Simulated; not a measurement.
# GaH₃O₂···H₂: what the fields show

Input

```
crystal:
  periodic: [false, false, false]
  atoms:
    - { symbol: Ga, position_ang: [0.0, 0.0, 0.0] }
    - { symbol: H, position_ang: [0.0, 0.0, 1.92] }
    - { symbol: O, position_ang: [1.5501, 0.0, -0.895] }
    - { symbol: H, position_ang: [1.85, -0.9519, -1.0499] }
    - { symbol: H, position_ang: [-1.3596, 0.0, -0.785] }
    - { symbol: O, position_ang: [0.0937, 1.9812, 0.659] }
    - { symbol: H, position_ang: [0.4923, 2.0094, 1.5866] }
    - { symbol: H, position_ang: [0.0473, 1.0, 1.8157] }
basis:
  gaussian: { orbitals: def2-mTZVP }
hamiltonian:
  xc: hf
relax:
  f_tol: 0.15
  max_steps: 25
  restrain:
    - { distance: [0, 5], at: 1.79, k: 30.0 }
    - { distance: [7, 1], at: 0.66, k: 30.0 }
    - { distance: [0, 1], at: 2.77, k: 30.0 }
    - { distance: [7, 5], at: 2.21, k: 30.0 }
output:
  orbitals: {}
```

Command:

```sh
dft run input.yaml --threads 1 --pin off --max-ram 2048MiB --backend cpu --events-out ev --progress --plain --runs-dir out
```

The fields are those of the run's last geometry, not of the input's.

Not at a stationary point (largest force 1.4 eV/Å).

Level of theory: RHF/def2-mTZVP.

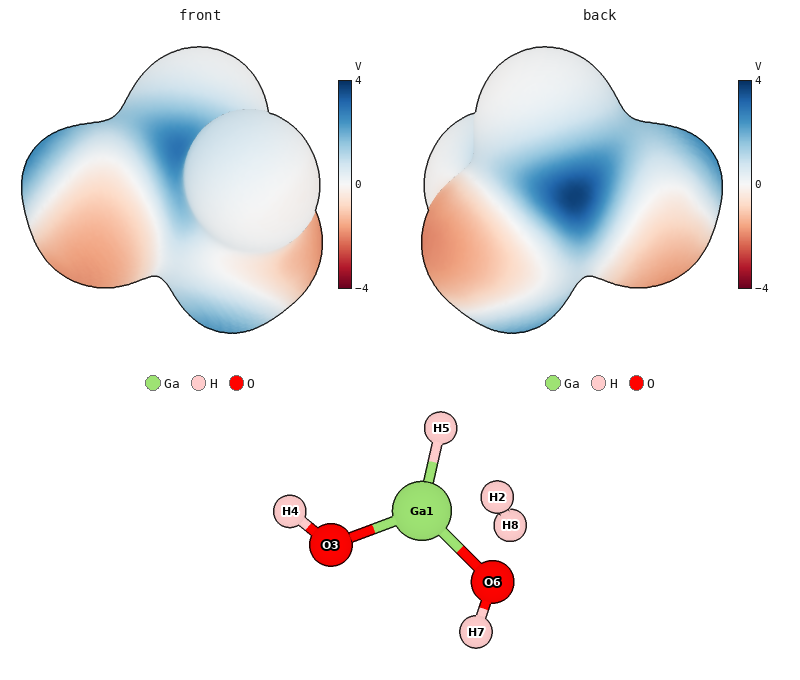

Figure 1. The electrostatic potential painted on the density surface at 0.002 e/bohr³, seen from the front and from behind; red is negative and blue positive. The bare structure is drawn below in the same view.

Where is the surface potential most negative and most positive?

Answer. The most negative region (about −1.9 V, or −44 kcal/mol for a unit charge) lies over O6, the most positive (about +3.5 V, or +81 kcal/mol for a unit charge) over Ga1. O6 is the likeliest acceptor of a hydrogen bond.

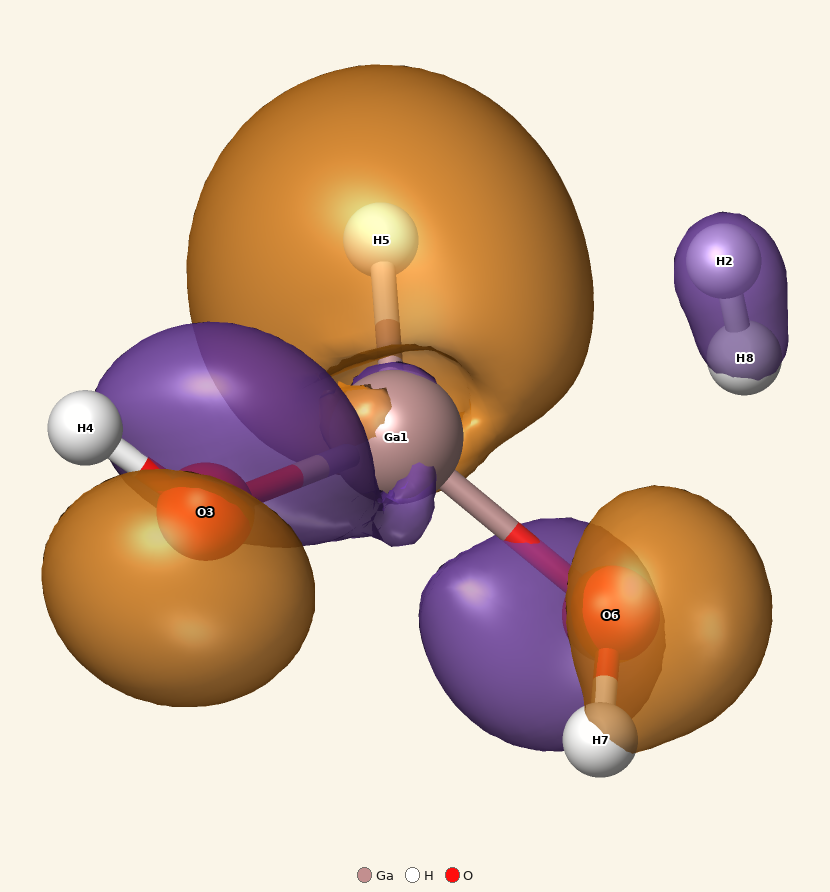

Figure 2. The HOMO at ±0.1 Å⁻³ᐟ² (orange and purple are the two phases), seen across its widest extent.

Describe this orbital and give its energy.

Answer. By Hirshfeld shares it lies mainly on H5 (about 30 %), O3 (about 25 %), Ga1 (about 25 %) and O6 (about 15 %). Its energy is −12.66 eV.

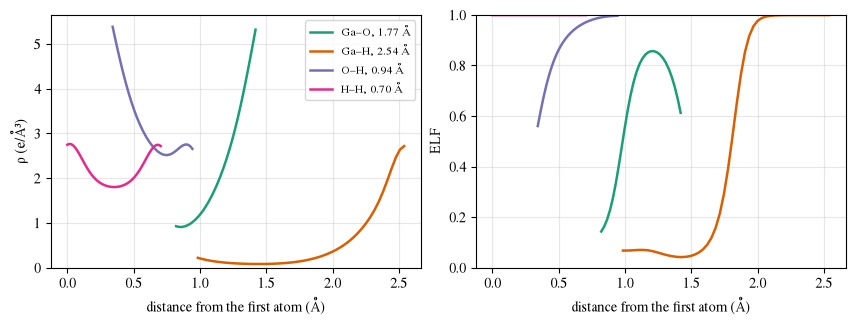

Figure 3. Electron density and electron localisation function along straight lines between neighbouring atoms. The curves leave out the atomic cores.

What can be read from the curves?

Answer. Ga–O (1.77 Å): the density is about 0.92 e/Å³ at the midpoint; the ELF peaks at about 0.85 in the valence shell of O, 0.6 Å from its nucleus, and is about 0.25 at the midpoint.
Ga1···H8 (2.54 Å): the density falls to about 0.08 e/Å³ on the way; the ELF dips to about 0.05 between them.
O–H (0.94 Å): ρ at the midpoint is about 3.8 e/Å³; the ELF climbs to about 1 towards the hydrogen, as it does in any bond to H: a covalent bond by its length.
H–H (0.70 Å): the density is about 1.8 e/Å³ at the midpoint; the ELF is about 1 at the midpoint (a covalent bond by its length).

Run time: a run of the calculation behind this (8 atoms in its input) took 68 s on one thread of Arm Neoverse N1, with a peak memory of 0.19 GiB. The host was shared, so the time is rough. The program was a development build.
